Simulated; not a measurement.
# CH3NSi: what the fields show

```xyz
6

C    -0.3273   -0.8167   -0.0887
N     0.9280   -0.7105    0.0795
Si    0.0165    1.0871   -0.1610
H    -0.8958   -1.7585   -0.0917
H     1.5684   -1.4839    0.2712
H    -0.2819    1.2732    1.3408
```

Theory: RKS CAM-B3LYP-D4/cc-pVDZ.

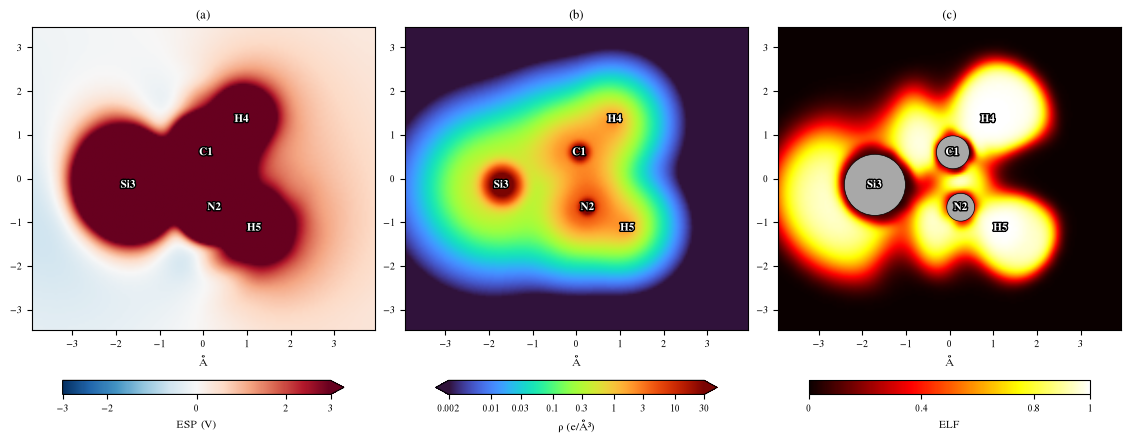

Figure 1. (a) electrostatic potential; (b) total electron density; (c) ELF on the plane of atoms C1, N2 and Si3. Grey discs cover the atomic cores in the ELF map.

### What do the fields say about this system?

The section cuts through C, N, Si and H sites.
C–N (1.27 Å): the density is about 2.8 e/Å³ at the midpoint; the ELF peaks at about 0.95 between the atoms (a short, multiple covalent bond).
C–Si (1.94 Å): ρ at the midpoint is about 0.69 e/Å³; the ELF peaks at about 0.85 between the atoms (localised, covalent bonding).
Si–N (2.03 Å): the density is about 0.49 e/Å³ at the midpoint, with its minimum of 0.38 e/Å³ about 0.8 Å from Si; the ELF peaks at about 0.75 in the valence shell of N, 0.6 Å from its nucleus, and is about 0.35 at the midpoint.
N–H (1.02 Å): the density is about 2.8 e/Å³ at the midpoint; the ELF climbs to about 1 towards the hydrogen, as it does in any bond to H (an ordinary covalent bond to hydrogen).
C–H (1.10 Å): the density is about 1.9 e/Å³ at the midpoint; the ELF climbs to about 1 towards the hydrogen; a covalent bond by its length.
The ELF also peaks beside Si3, away from the bonds: lone-pair regions.
In this plane, outside the dense part of the molecule, the potential is most negative (−0.6 V) near H6, which lies off the plane.

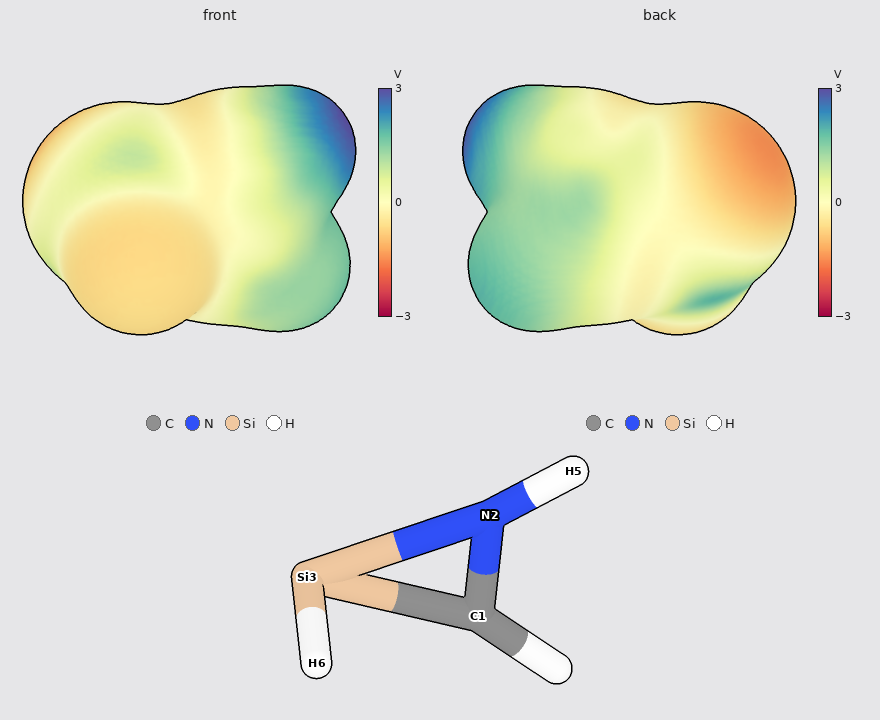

Figure 2. The molecular electrostatic potential painted on the density surface at 0.004 e/bohr³, seen from the front and from behind; red is negative and blue positive. The bare structure is drawn below in the same view.

### Where is the surface potential most negative and most positive?

The most negative region (about −1.4 V, or −32 kcal/mol for a unit charge) lies over H6, the most positive (about +2.9 V, or +67 kcal/mol for a unit charge) over H5.

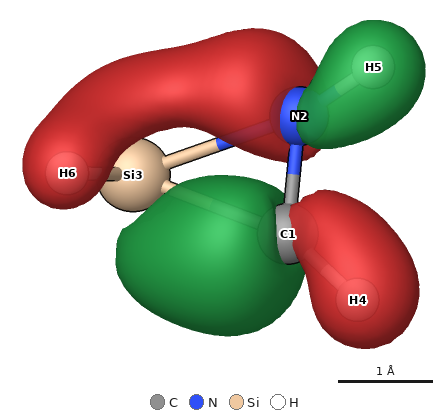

Figure 3. The HOMO−1 at ±0.15 Å⁻³ᐟ² (green and red are the two phases), seen across its widest extent.

### Where does this orbital lie, and at what energy?

Its weight (Hirshfeld) is mainly on C1 (about 35 %), Si3 (about 30 %), N2 (about 20 %) and H4 (about 5 %). Its energy is −9.20 eV.

Timing: the CAM-B3LYP-D4/cc-pVDZ relaxation behind this (6 atoms in its input) took 40 s of wall time on one thread of Arm Neoverse N1, with a peak memory of 0.13 GiB. Command: `dft run input.yaml --threads 1 --pin off --max-ram 2048MiB --backend cpu --events-out ev --progress --plain --runs-dir out`. The host was shared with other jobs. The program was a development build.
